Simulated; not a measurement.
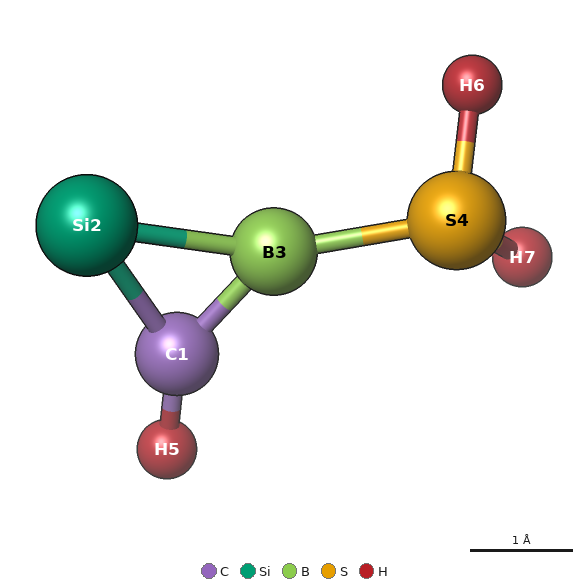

Orthographic view. Depth is shown by fading: the farther an atom, the more it takes the colour of the background. Computed geometry: PBE-D4/def2-SVP optimisation. No frequency run is at hand to confirm it as a minimum.

Write a Z-matrix (Å, degrees) in the order of the atom numbers, with these reference atoms: 2 to 1; 3 to 1, 2; 4 to 3, 1, 2; 5 to 1, 3, 4; 6 to 4, 3, 1; 7 to 4, 6, 3.

```
C  
Si   1   1.837
B    1   1.446   2    71.9
S    3   1.831   1   140.6   2   169.1
H    1   1.100   3   142.9   4   -11.7
H    4   1.374   3   105.7   1   143.3
H    4   1.400   6    91.7   3   115.0
```

Timing: the run behind this (7 atoms in its input) needed 12 s on 2 threads of Intel Xeon Platinum 8488C. The host was shared, and the program was a development build.
